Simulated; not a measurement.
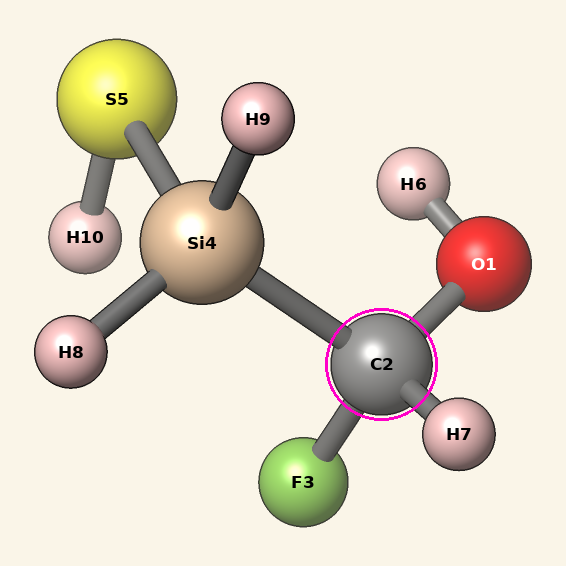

Atoms fade into the background with distance from the viewer. Circles mark the stereogenic atoms. The computed structure is the end point of a PBE-D4/def2-SVP optimisation. No frequency run is at hand to confirm it as a minimum.

What are the Cahn–Ingold–Prelog descriptors?

Answer. C2: R (priorities Si4 > F3 > O1 > H7).

Give a SMILES with the stereochemistry.

Answer. O[C@H](F)[SiH2]S

Cost: the calculation behind this (10 atoms in its input) took 14 s of wall time on 4 threads of Arm Neoverse V2. The host was shared, so the time is rough. The program was a development build.
